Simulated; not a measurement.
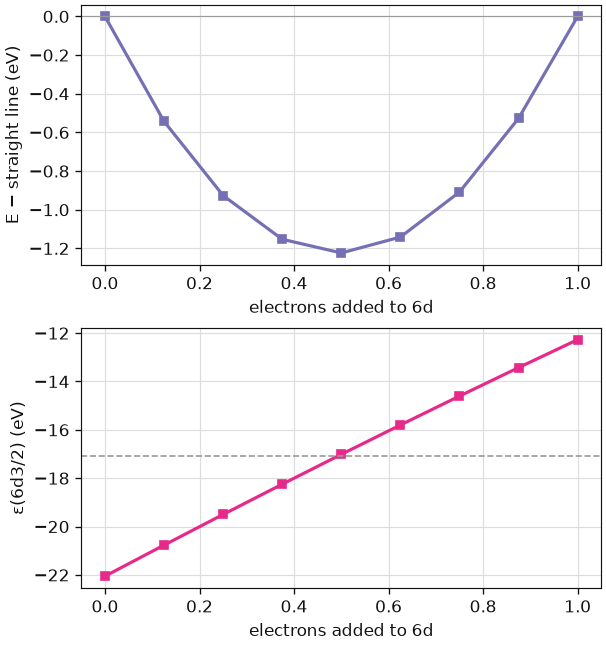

Method: Dirac Kohn-Sham, BLYP, spin-unpolarised, spherical densities, finite nucleus; computed with the in-house radial solver. The occupation of the 6d shell is varied from Sg²⁺ ([Rn] 5f14 6d2 7s2 (6d3/2: 2)) to Sg⁺ ([Rn] 5f14 6d3 7s2 (6d3/2: 3)), with spherical fractional occupations. The plot shows the total energy less the straight line between the end points, and the eigenvalue of 6d3/2 (the dashed line is minus the energy to take the whole electron out).

What does the shape say about the method?

Answer. The curve is convex (below the straight line), with the largest deviation among the points computed, −1.22 eV, at 0.5. The end points differ by 17.1 eV, the energy to take the electron out. The eigenvalue, which is the slope of the energy (Janak's theorem), moves from −22.1 eV at 0 to −12.3 eV at 1; for a straight line it would stay constant, and a parabola would sag by an eighth of this change, scaled to a whole electron, 1.22 eV. Convexity is the mark of the delocalisation error, which puts fractional charges too low; for p, d and f shells the spherical spreading of the fraction adds to it.

Run times: 9 timed runs behind this needed 0.27 to 0.29 s of wall time each (median 0.28 s), on one thread (processor not recorded).
